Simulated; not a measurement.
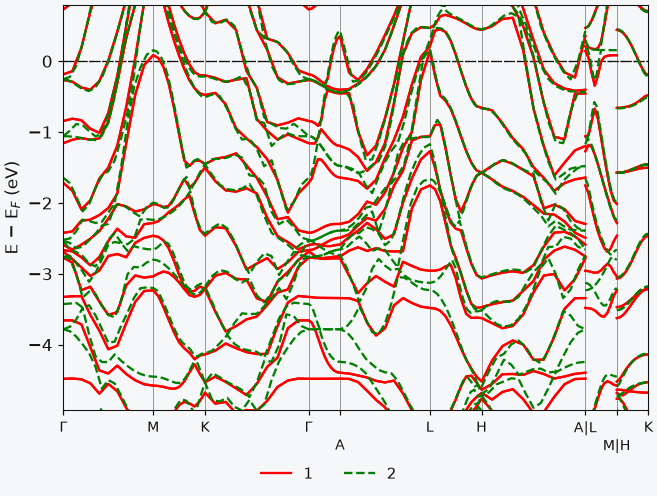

Band structures of Ru₂Pt, space group P-3m1 (No. 164), 3 atoms in the cell, by two methods on the same cell. Each is counted from its own Fermi level.

> Which curve is which? The methods: PBE+SOC, PBE.

1 is PBE+SOC; 2 is PBE. PBE+SOC gives a metal and PBE gives a metal. Spin-orbit coupling splits levels that are degenerate without it.

Settings. PBE+SOC: DFT PBE, spin-orbit coupling, plane waves, PAW, 18×18×8 k mesh, 420 eV cutoff, Gaussian smearing of 0.1 eV. PBE: DFT PBE, scalar-relativistic, plane waves, PAW, no spin polarisation, 18×18×8 k mesh, 420 eV cutoff, Gaussian smearing of 0.1 eV.

The structure is an invented one, so it need not be a known or stable phase.

Time and hardware: of two timed runs behind this (inputs of 3 atoms), the shorter took 51 s of wall time and the longer 3.1 min, on one thread of Intel Xeon Platinum 8488C (Sapphire Rapids). The hosts were shared with other jobs. The program was a development build.
